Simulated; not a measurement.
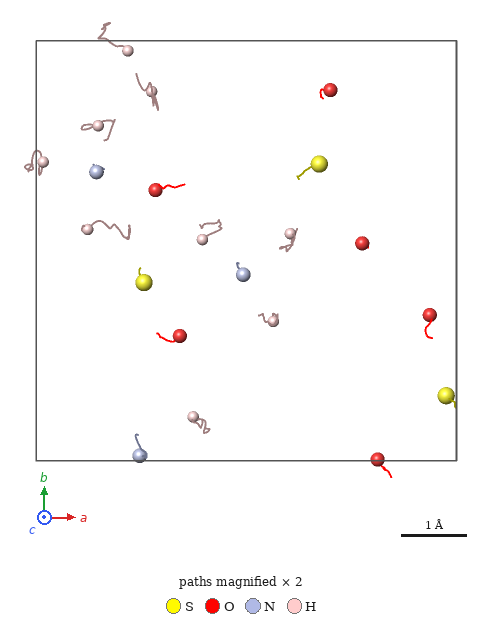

First-principles dynamics of a periodic cell with 3 SO2 + 3 NH3 at 1.49 g/cm³, 50 fs long. Lines trace each atom's path, in the colour of its element; spheres stand at the starting positions. The excursions are magnified 2 times. Seen along the c axis in the simulation cell.

Theory: DFT r2SCAN-D3(BJ), scalar-relativistic, plane waves, PAW. Settings: plane-wave cutoff 500 eV; k-point mesh 1 × 1 × 1; Fermi-Dirac smearing 0.05 eV; low-accuracy preset; Langevin thermostat (NVT); set temperature 350 K; time step 0.5 fs; H given the mass 2.014 u; friction 0.02 per fs.

Question: What do the traces tell about the motion?

Answer: In the second half of the run the atoms are, in the root-mean-square, this far from where they began (common drift taken out): H 0.24 Å, S 0.15 Å, N 0.14 Å, O 0.13 Å. The heavy atoms stay within a fraction of a molecule's size of their starting places; so short a run doesn't tell a liquid from a solid. Over the second half the temperature averages 256 K (spread ±34 K). The potential energy still changes at the end, so equilibrium isn't shown. The potential energy in the second half lies on average 27.3 meV per atom above the first frame.

Limits of the set-up: the program's low-accuracy preset was used; masses were changed (H 2.014 u), which shifts the vibrations; the periodic images lie only 6.5 Å apart, so the values are limited by the cell's size.

Cost: 6.5 min on 1 thread of AMD EPYC 9R45 (Zen 5), with other jobs on the host, peak memory 0.7 GiB.
